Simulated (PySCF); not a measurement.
**Spin–spin coupling calculation, with input and output: C4H11ClOSi**

- system: C4H11ClOSi, SMILES CCCO[SiH2]CCl
- method: wB97X-D/ANO-RCC-VDZP indirect spin-spin coupling, non-relativistic, gas phase (PySCF 2.14.0)

The run did not end well. The geometry comes from this level: GFN2-xTB.

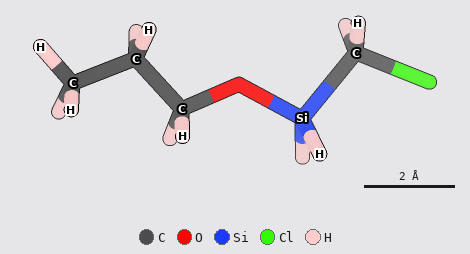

Figure 1. The structure (stick view, seen at a tilt). Bond lengths as drawn: C–C 1.52 Å, C–Cl 1.78 Å, C–H 1.09 to 1.10 Å, C–O 1.40 Å, C–Si 1.90 Å, H–Si 1.46 Å and O–Si 1.61 Å.

### Input file
```
{"job": {"kind": "j", "xc": "wB97X-D", "basis": "ANO-RCC-VDZP", "scf": {"max_cycle": 5}}, "charge": 0, "multiplicity": 1}
C      2.800622     0.996837    -1.218886
C      1.388241     1.104455    -0.660843
C      0.786497    -0.269267    -0.387083
O     -0.511084    -0.121589     0.123169
Si    -1.558455    -1.266428     0.568067
C     -3.044631    -0.224743     1.132602
Cl    -4.326524    -1.333464     1.668909
H      3.450752     0.482308    -0.515348
H      3.207948     1.986698    -1.405298
H      2.801414     0.441659    -2.153848
H      1.395305     1.671957     0.271066
H      0.744016     1.630096    -1.367463
H      0.749191    -0.859038    -1.310314
H      1.401285    -0.818025     0.335871
H     -1.942786    -2.137746    -0.545073
H     -1.059099    -2.082032     1.677805
H     -2.820339     0.422221     1.976616
H     -3.471113     0.382417     0.338411
```

The first line tells a small driver script what to run in PySCF; the rest is the geometry in Å.

Hardware: 1 CPU thread, shared host.

Launched with:
```bash
OMP_NUM_THREADS=1 python <driver script> task.json out
```

### What the program printed
```
final grid: 138808 points
cycle   1  E = -983.4023367194  dE =  8.000e-01  |g| = 6.856e-01  |ddm| = 5.473e+00
cycle   2  E = -983.3747618601  dE =  2.757e-02  |g| = 8.322e-01  |ddm| = 1.144e+00
cycle   3  E = -983.5029206203  dE = -1.282e-01  |g| = 6.309e-02  |ddm| = 6.074e-01
cycle   4  E = -983.5037785723  dE = -8.580e-04  |g| = 2.821e-02  |ddm| = 8.374e-02
cycle   5  E = -983.5039898993  dE = -2.113e-04  |g| = 5.959e-03  |ddm| = 3.391e-02
SCF not converged, last energy = -983.5039898993
```

### What the run reported

- outcome: not converged
- total energy: −983.503990 hartree
- HOMO: −9.84 eV
- LUMO: 1.87 eV
- dipole moment: 2.89 D
- wall time: 15 s
- peak memory: 0.82 GiB

### Diagnosis

Some settings of this run were drawn to be unusual or wrong. The run did not converge. At least one of its steps failed, so the values that rest on that step are not results.

Hardware: one thread of Intel Xeon Platinum 8488C. The machine was shared with other jobs.
